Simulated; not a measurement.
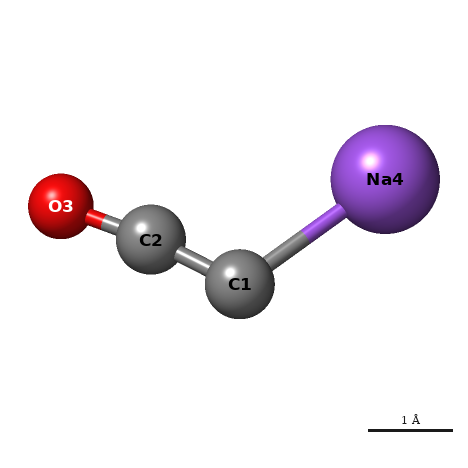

Orthographic view with a scale bar. The species has charge −1 and is a spin singlet. Computed geometry: PBE0-D4/def2-TZVPD optimisation. No frequency run is at hand to confirm it as a minimum.

Give an XYZ file in the frame of the picture: x to the right, y up, z towards the viewer, origin at the mean of the atomic positions.

```xyz
4
C2NaO
C    0.36  -0.68   0.48
C   -0.70  -0.15  -0.03
O   -1.77   0.25  -0.45
Na   2.10   0.57   0.00
```

The PBE0-D4/def2-TZVPD run behind this (4 atoms in its input) took 27 s on 2 threads of Arm Neoverse V1. The host was shared, and the program was a development build.
